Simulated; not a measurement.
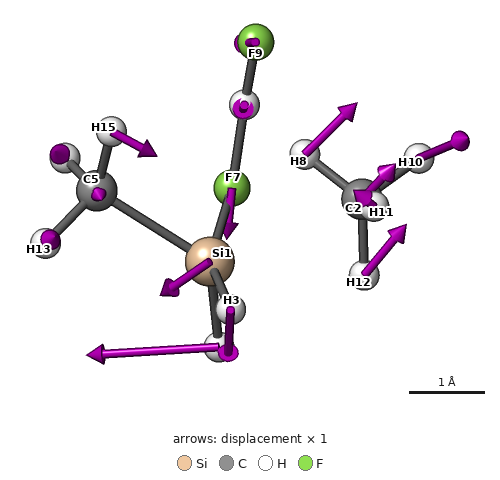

A relaxation of C$_{2}$H$_{10}$F$_{2}$Si (started from a transition state, displaced along its imaginary mode). The starting structure is drawn; purple arrows show the displacements, at their true length. The two geometries are superimposed by the best rigid fit.

A ball-and-stick model, seen at a tilt.

The calculation used RKS PBE0-D4/def2-TZVP. Set-up: force threshold 0.005 eV/Å; at most 200 steps.

Question: Which element moves most?

Answer: Hydrogen: up to 1.84 Å, against 1.02 Å for fluorine.

Question: What did the optimiser do to the structure, and how much energy did it gain?

Answer: The atom that moves furthest after the best rigid fit is an H atom (1.84 Å). By element the largest moves are H 1.84 Å, F 1.02 Å, Si 0.98 Å, C 0.82 Å. Near-neighbour distances that change, for instance: H–Si 1.945 → 3.864 Å, C–Si 2.262 → 3.940 Å, H–Si 2.091 → 3.559 Å, F–H 1.226 → 1.750 Å. Bond angles that change, for instance: H–Si–F 159.5° → 106.1°, H–Si–F 82.6° → 105.8°, C–Si–F 91.1° → 108.4°. Over 43 accepted moves (47 points after the start) the energy falls by 61.6 kcal/mol. The largest force component goes from 4.1 to 0.0011 eV/Å. The line search rejected the trial steps at points 9, 18, 19, 22 of the run, counted from 0. The forces were under the threshold at step 20 (counted from 0), but the run went on from there.

Run time: the PBE0-D4/def2-TZVP run behind this (15 atoms in its input) took 3.1 min of wall time on 8 threads of Intel Xeon at 2.5 GHz. Command: `dft run in.yaml --threads 8 --pin off --events-out ev --progress --plain --max-ram 19148MiB`. The host was shared, and the program was a development build.
